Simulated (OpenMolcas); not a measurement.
## Single-point calculation, with input and output: C₂H (charge +1)

C₂H, charge +1, computed with CASSCF/STO-3G (OpenMolcas 26.06).

The geometry is that of the parent species in another charge or spin state. The geometry comes from this level: PBE0-D4/def2-TZVP.

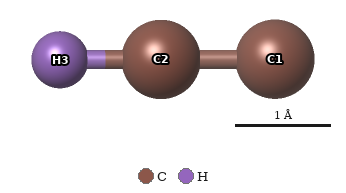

*The input geometry (ball-and-stick view, seen on its broad side; atoms are numbered from 1 in the order of the input).*

Bond lengths as drawn: C–C 1.20 Å and C–H 1.07 Å.

The input
```
&GATEWAY
 BasLib
 $CurrDir
 Coord
 3
 angstrom
 C        0.615300       0.875800       0.435300
 C       -0.023900      -0.034000      -0.016400
 H       -0.591400      -0.841800      -0.418800
 Basis
 STO-3G
 Group
 NoSym

&SEWARD

&RASSCF
 FileOrb
 $CurrDir/step1.UnaOrb
 Spin
 1
 Nactel
 4 0 0
 Inactive
 4
 Ras2
 4
 OrbListing
 Nothing
```

Machine: 1 thread of Arm Neoverse V1, 24 GiB of memory available, shared host.

Run as:
```bash
export MOLCAS_MEM=1860
pymolcas step2.input > step2.log
```

Output
```
--- Start Module: gateway ---

                                              &GATEWAY

                       available to each process: 1.9 GB of memory, 1 thread

 Basis Set     1 Label: C.STO-3G
 Basis set is read from library:.
 basistype.tbl is not found

 Basis Set     2 Label: H.STO-3G
 Basis set is read from library:.
 basistype.tbl is not found

++    Symmetry information:
      ---------------------

                    Character Table for C1

                             E
                    a        1  x, y, xy, Rz, z, xz, Ry, yz, Rx, I
--

++    Basis set information:
      ----------------------

      Basis set label: C.STO-3G.........

      Electronic valence basis set:
      ------------------
      Associated Effective Charge   6.000000 au
      Associated Actual Charge      6.000000 au
      Nuclear Model: Point charge

      Shell  nPrim  nBasis  Cartesian Spherical Contaminant
         s       6       2        X
         p       3       1        X

      Basis set label: H.STO-3G.........

      Electronic valence basis set:
      ------------------
      Associated Effective Charge   1.000000 au
      Associated Actual Charge      1.000000 au
      Nuclear Model: Point charge

      Shell  nPrim  nBasis  Cartesian Spherical Contaminant
         s       3       1        X
--

++    Molecular structure info:
      -------------------------

                    ************************************************
                    **** Cartesian Coordinates / bohr, angstrom ****
                    ************************************************

     Center  Label                x              y              z                     x              y              z
        1      C1               1.162748       1.655022       0.822598              0.615300       0.875800       0.435300
        2      C2              -0.045164      -0.064251      -0.030992             -0.023900      -0.034000      -0.016400
        3      H3              -1.117584      -1.590771      -0.791417             -0.591400      -0.841800      -0.418800

                    ***************************************
                    *    InterNuclear Distances / bohr    *
                    ***************************************

               1 C1            2 C2            3 H3
    1 C1       0.000000
    2 C2       2.267943        0.000000
    3 H3       4.282539        2.014596        0.000000

                    *******************************************
                    *    InterNuclear Distances / angstrom    *
                    *******************************************

               1 C1            2 C2            3 H3
    1 C1       0.000000
    2 C2       1.200144        0.000000
    3 H3       2.266222        1.066078        0.000000

                    **************************************
                    *    Valence Bond Angles / degree    *
                    **************************************
                          Atom centers                 Phi
                      1 C1       2 C2       3 H3       179.93
--

            Nuclear Potential Energy             20.25271466 au

--- Stop Module: gateway /rc=_RC_ALL_IS_WELL_ ---

--- Start Module: seward ---

                                              &SEWARD

                       available to each process: 1.9 GB of memory, 1 thread

               SEWARD will generate:
                  Multipole Moment integrals up to order  2
                  Kinetic Energy integrals
                  Nuclear Attraction integrals (point charge)
                  One-Electron Hamiltonian integrals
                  Velocity integrals
                  Orbital angular momentum around (  0.4912   0.6992   0.3480 )
                  Velocity quadrupole around (  0.4912   0.6992   0.3480 )
                  Two-Electron Repulsion integrals

                   Integrals are discarded if absolute value <: 1.00E-14
                   Integral cutoff threshold is set to       <: 1.00E-16

            Nuclear Potential Energy             20.25271466 au

      Basis set specifications :
      Symmetry species         a
      Basis functions           11

--- Stop Module: seward /rc=_RC_ALL_IS_WELL_ ---

--- Start Module: rasscf ---

                                              &RASSCF

                       available to each process: 1.9 GB of memory, 1 thread

      Header of the ONEINT file:
      --------------------------

      OrdInt status: non-squared

      Cartesian coordinates in angstrom:
      -----------------------------------------------------
      No.  Label        X            Y            Z
      -----------------------------------------------------
       1   C1         0.61530000   0.87580000   0.43530000
       2   C2        -0.02390000  -0.03400000  -0.01640000
       3   H3        -0.59140000  -0.84180000  -0.41880000
      -----------------------------------------------------
      Nuclear repulsion energy =   20.25271466

++    Wave function specifications:
      -----------------------------

      Number of closed shell electrons           8
      Number of electrons in active shells       4
      Max number of holes in RAS1 space          0
      Max nr of electrons in RAS3 space          0
      Number of inactive orbitals                4
      Number of active orbitals                  4
      Number of secondary orbitals               3
      Spin quantum number                      0.0
      State symmetry                             1
--

++    Orbital specifications:
      -----------------------

      Symmetry species                           1
                                                 a
      Frozen orbitals                            0
      Inactive orbitals                          4
      Active orbitals                            4
      RAS1 orbitals                              0
      RAS2 orbitals                              4
      RAS3 orbitals                              0
      Secondary orbitals                         3
      Deleted orbitals                           0
      Number of basis functions                 11
--

++    CI expansion specifications:
      ----------------------------

      Number of CSFs                            20
      Number of spin combinations               21
      Number of determinants                    36
      Number of root(s) required                 1
      Root chosen for geometry opt.              1
      CI root used                               1

      highest root included in the CI            1
      max. size of the explicit Hamiltonian     20
--

++    Optimization specifications:
      ----------------------------

      RASSCF algorithm: Conventional
      Maximum number of macro iterations       200
      Maximum number of SX iterations          100
      Threshold for RASSCF energy            1.000E-08
      Threshold for max MO rotation          1.000E-01
      Threshold for max BLB element          1.000E-04
      Level shift parameter                  5.000E-01
      Make Quasi-Newton update
--

      The MO-coefficients are taken from the file:
      step1.UnaOrb
      Title:UHF natural orbitals

      Total molecular charge    1.00

      ************************************************************************************************************************
      *                                            Wave function control section                                             *
      ************************************************************************************************************************

                                         RASSCF iterations: Energy and convergence statistics
                                         ----------------------------------------------------

          iter iter root      energy       change     param      element    value   shift minimum  type update hh:mm:ss
 Nr of preliminary CI iterations:   1
        1   1    7    1   -74.83613407    0.00E+00  -3.31E-02    6  11 1 -1.86E-02*  0.00   0.00    SX    NO    0:00:00
        2   1    8    1   -74.83807216   -1.94E-03* -1.33E-02    3  10 1 -1.37E-02*  0.00   0.00    SX    NO    0:00:00
        3   1    7    1   -74.83840110   -3.29E-04*  6.03E-03    7  11 1  3.26E-03*  0.00   0.00    SX    NO    0:00:00
        4   1    7    1   -74.83845760   -5.65E-05*  2.36E-03    7  11 1  1.27E-03*  0.00   0.00    SX    NO    0:00:00
        5   1    6    1   -74.83846596   -8.35E-06*  3.51E-03    7  11 1  5.07E-04*  0.00   2.50    LS   YES    0:00:00
        6   1    6    1   -74.83846423    1.73E-06*  1.50E-03    6  11 1  6.65E-04*  0.00   0.39    LS   YES    0:00:00
        7   1    7    1   -74.83846704   -2.81E-06* -1.00E-03    3  10 1  8.70E-04*  0.00   1.41    QN   YES    0:00:00
        8   1    6    1   -74.83846718   -1.36E-07* -4.83E-04    3  10 1 -4.27E-04*  0.00   0.52    LS   YES    0:00:00
        9   1    6    1   -74.83846742   -2.43E-07*  6.14E-05    4   9 1 -3.97E-05   0.00   0.96    QN   YES    0:00:00
       10   1    5    1   -74.83846743   -5.65E-09   1.32E-04    3  10 1  3.54E-05   0.00   1.55    QN   YES    0:00:00
      Convergence after 10 iterations
       11   1    5    1   -74.83846743   -2.07E-09   1.32E-04    3  10 1 -3.63E-05   0.00   1.55    QN   YES    0:00:00

      ************************************************************************************************************************
                                                      Wave function printout:
                       occupation of active orbitals, and spin coupling of open shells (u,d: Spin up or down)
      ************************************************************************************************************************

      Note: transformation to natural orbitals
      has been made, which may change the order of the CSFs.

      printout of CI-coefficients larger than  0.05 for root  1
      energy=     -74.838467
      conf/sym  1111     Coeff  Weight
             1  2200  -0.68287 0.46632
             6  2020   0.68176 0.46480
            10  udud   0.15204 0.02312
            14  0202   0.13811 0.01907
            15  uudd  -0.08750 0.00766
            20  0022  -0.13799 0.01904

      Natural orbitals and occupation numbers for root  1
      sym 1:   1.893001   1.001553   0.998447   0.106999

      ************************************************************************************************************************
      *                                                    Final results                                                     *
      ************************************************************************************************************************

++    Final optimization conditions:
      ------------------------------

      Average CI energy                             -74.83846743
      RASSCF energy for state  1                    -74.83846743
      Super-CI energy                                -0.00000000
      RASSCF energy change                           -0.00000000
      Max change in MO coefficients               1.154E-04
      Max non-diagonal density matrix element     1.325E-04
      Maximum BLB matrix element                 -3.626E-05
      (orbital pair   3,  10 in symmetry   1)
      Norm of electronic gradient            6.377E-05
--

      Final state energy(ies):
      ------------------------

::    RASSCF root number  1 Total energy:    -74.83846743
      Von Neumann Entropy (Root   1) =  1.30108

      Mulliken population analysis for root number:  1
      -----------------------------------------------

++    Molecular charges:
      ------------------

      Mulliken charges per centre
      ---------------------------

                C1      C2      H3
      Total    5.4430  5.8451  0.7118

      N-E      0.5570  0.1549  0.2882

      Total electronic charge=   12.000000

      Total            charge=    1.000000
--

      Expectation values of various properties for root number:  1
      -----------------------------------------------------------

++    Molecular properties:
      ---------------------

      Charge (e):
                      =    1.0000
      Dipole Moment (debye):
      Origin of the operator (angstrom)=    0.2599    0.3700    0.1841
                   X= -5.0011E-02               Y= -7.0202E-02               Z= -3.3893E-02           Total=  9.2619E-02
      Center of Charge (angstrom)
                     X=    0.24953757               Y=    0.35539695               Z=    0.17707497
      Quadrupole Moment (debye*angstrom):
      Origin of the operator (angstrom)=    0.2599    0.3700    0.1841
                  XX= -8.0504E+00              XY=  2.4992E+00              XZ=  6.1154E-01              YY= -6.6062E+00
                  YZ=  1.5925E+00              ZZ= -8.1192E+00
      In traceless form (debye*angstrom)
                  XX= -6.8767E-01              XY=  3.7488E+00              XZ=  9.1730E-01              YY=  1.4785E+00
                  YZ=  2.3888E+00              ZZ= -7.9088E-01
--

      Average orbitals are written to the RASORB file
      Natural orbitals for root   1 are written to the RASORB.1 file
      Spin density orbitals for root   1 are written to the SPDORB.1 file

--- Stop Module: rasscf /rc=_RC_ALL_IS_WELL_ ---

.##################.
.# Happy landing! #.
.##################.

    Timing: Wall=1.52 User=1.07 System=0.44
```

Summary

- outcome: converged
- total energy: −74.838467 hartree
- CASSCF energy: −74.838467 hartree
- basis functions: 11
- wall time: 1.8 s
- peak memory: 0.37 GiB
